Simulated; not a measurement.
# Atoms in AlGaO₃

AlGaO₃, trigonal, space group R32 (No. 155); a = 4.843 Å and c = 13.094 Å. The picture shows the structure after relaxing cell and atoms with LDA.

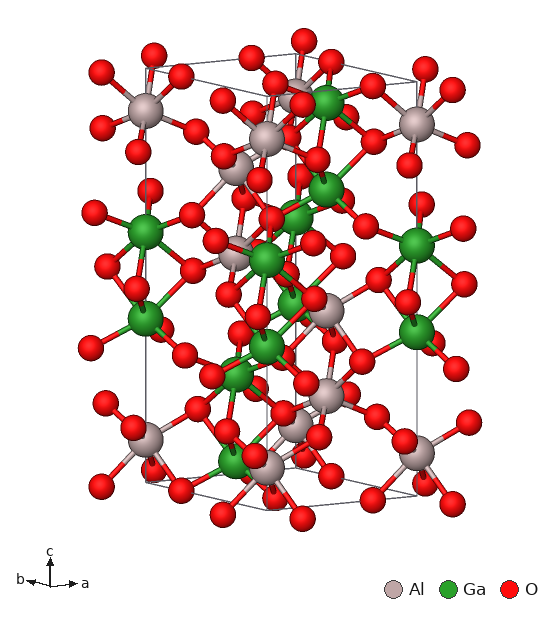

The frame is the conventional cell. Atoms beyond the cell are drawn where they complete the neighbours of those inside.

Around each Al lie six O, 1.86–1.96 Å away. Around each Ga lie six O, three at 1.90 Å and three at 2.05 Å. Each O is bound to two Al and two Ga. The bonds link all atoms into one three-dimensional net.

The conventional cell holds 6 formula units in 266.0 Å³, which makes a density of 5.42 g/cm³. This arrangement was built for the calculation; it isn't taken from a measured crystal.

Measured cost: 8.5 s on 8 threads of Arm Neoverse N1, shared host (cell relaxation, LDA, AlGaO3, 10 atoms, k-mesh 6×6×6, cutoff 420 eV).
